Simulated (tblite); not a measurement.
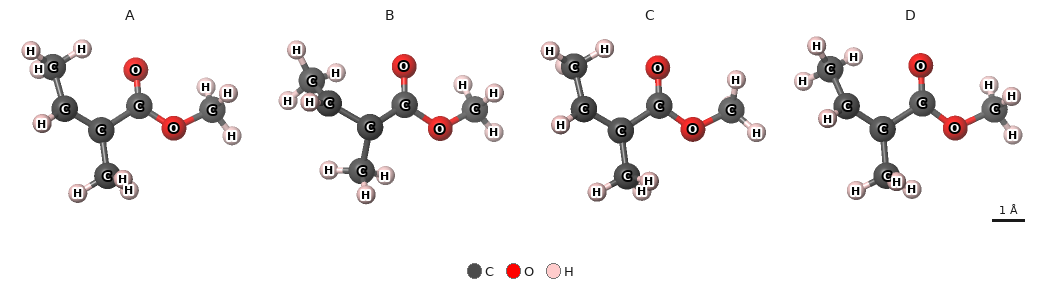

4 geometries from one relaxation of C$_{6}$H$_{10}$O$_{2}$ (charge +1, multiplicity 2), in shuffled order. A ball-and-stick model, seen at a tilt.

The calculation used tblite, GFN2-xTB geometry optimisation, gas phase. 

**Order the frames from highest to lowest energy.**

B, D, A, C. They are steps 0, 20, 66, 146, at +229.3 kJ/mol, +33.8 kJ/mol, +3.20 kJ/mol relative to the last. The largest moves after the best rigid fit, 1.26 Å, are those of H atoms. By element the largest moves are H 1.26 Å, C 0.74 Å, O 0.41 Å. Some distances before and after: C–C 1.501 → 1.363 Å, C–O 1.392 → 1.303 Å, C–C 1.537 → 1.470 Å, C–C 1.467 → 1.514 Å. Among the angles between lasting bonds that change: C–C–C 107.7° → 124.9°, O–C–O 117.6° → 125.4°, O–C–H 112.9° → 105.8°. Groups turn about C–O by about 40°. After 146 geometry steps the energy has fallen by 229.3 kJ/mol.

Time and hardware: the GFN2-xTB geometry optimisation behind this (18 atoms in its input) took 0.97 s of wall time on one thread of Arm Neoverse V1, with a peak memory of 0.18 GiB. The host was shared with other jobs, which can slow a run.
